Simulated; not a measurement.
C5H8CuNS (Cu(THT)(CN))

```xyz
16

Cu    1.0258   -1.0793   -1.8153
S     1.0531   -1.1166    0.4013
C    -0.7938   -1.1513    0.7333
C    -1.1748    0.2604    1.1994
C    -0.2295    1.2539    0.5130
C     1.1808    0.7111    0.7271
H    -0.9851   -1.9336    1.4927
H    -1.2936   -1.4395   -0.2109
H    -2.2399    0.4684    0.9702
H    -1.0554    0.3357    2.3014
H    -0.4452    1.3056   -0.5765
H    -0.3288    2.2788    0.9265
H     1.9430    1.1285    0.0425
H     1.5259    0.8366    1.7737
C     0.9438   -0.9714   -3.6523
N     0.8736   -0.8874   -4.8261
```

Geometry: PBE-D4/def2-SVP.

These are results of RKS PBE0-D4/def2-TZVP, not measurements.

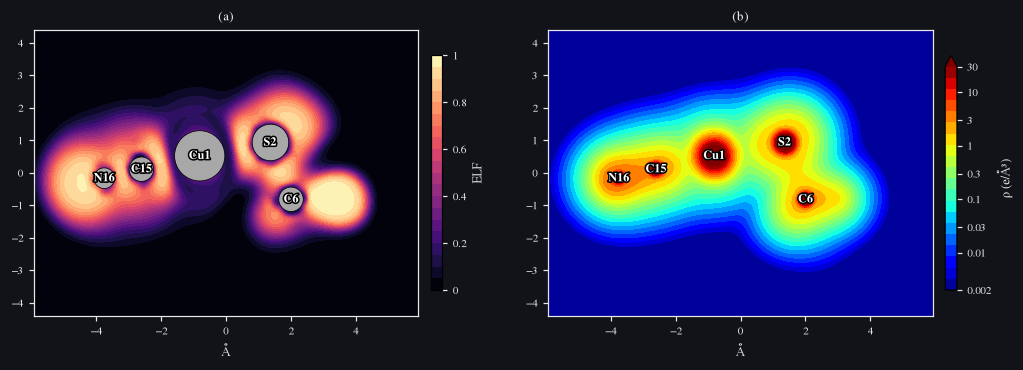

Figure 1. (a) ELF; (b) total electron density on the plane of atoms Cu1, S2 and C6. Grey discs cover the atomic cores in the ELF map.

What do the fields say about this system?

Atoms in the plane: Cu, S, C and N.
C–N (1.18 Å): the density is about 3.6 e/Å³ at the midpoint; the ELF peaks at about 0.90 between the atoms: a short, multiple covalent bond.
C–Cu (1.84 Å): ρ at the midpoint is about 0.88 e/Å³; the ELF peaks at about 0.90 in the valence shell of C, 0.5 Å from its nucleus, and is about 0.30 at the midpoint.
C–S (1.86 Å): ρ at the midpoint is about 1.1 e/Å³; the ELF peaks at about 0.90 between the atoms (localised, covalent bonding).
Cu–S (2.22 Å): the density is about 0.62 e/Å³ at the midpoint; the ELF peaks at about 0.95 between the atoms.
The ELF also peaks beside N16, away from the bonds: lone-pair regions.

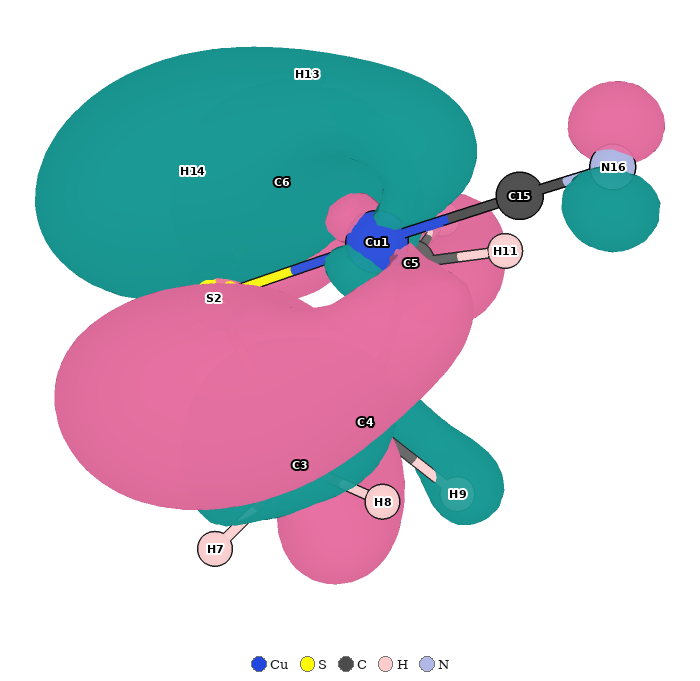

Figure 2. One frontier orbital at ±0.08 Å⁻³ᐟ² (teal and pink are the two phases), seen at an oblique angle.

Which orbital is it: HOMO or LUMO?

The LUMO, at −1.03 eV. Its weight (Hirshfeld) is mainly on S2 (about 40 %), Cu1 (about 15 %), C6 (about 10 %) and C3 (about 10 %).

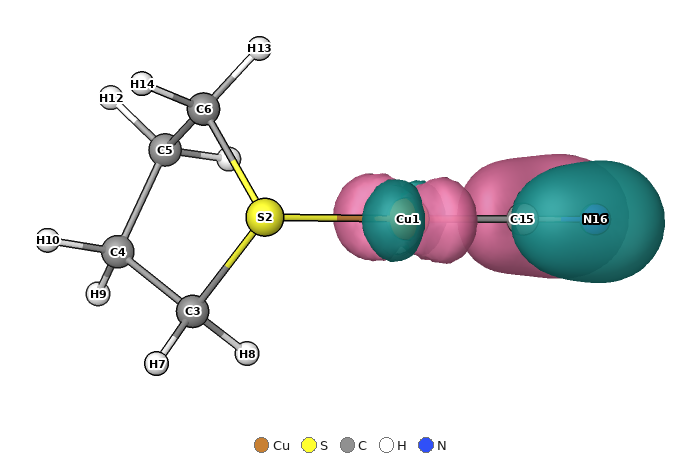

Figure 3. The HOMO−1 at ±0.15 Å⁻³ᐟ² (teal and pink are the two phases), seen across its widest extent.

What is the character of this orbital?

It lies mainly on N16 (about 35 %), Cu1 (about 35 %) and C15 (about 25 %). Its energy is −7.50 eV.

The PBE0-D4/def2-TZVP single point behind this (16 atoms in its input) needed 8.5 s (wall time) on 4 threads of Arm Neoverse V2. Command: `dft run in.yaml --threads 4 --pin off --events-out ev --progress --plain --max-ram 4787MiB`. The host was shared, so the time is rough. The program was a development build.
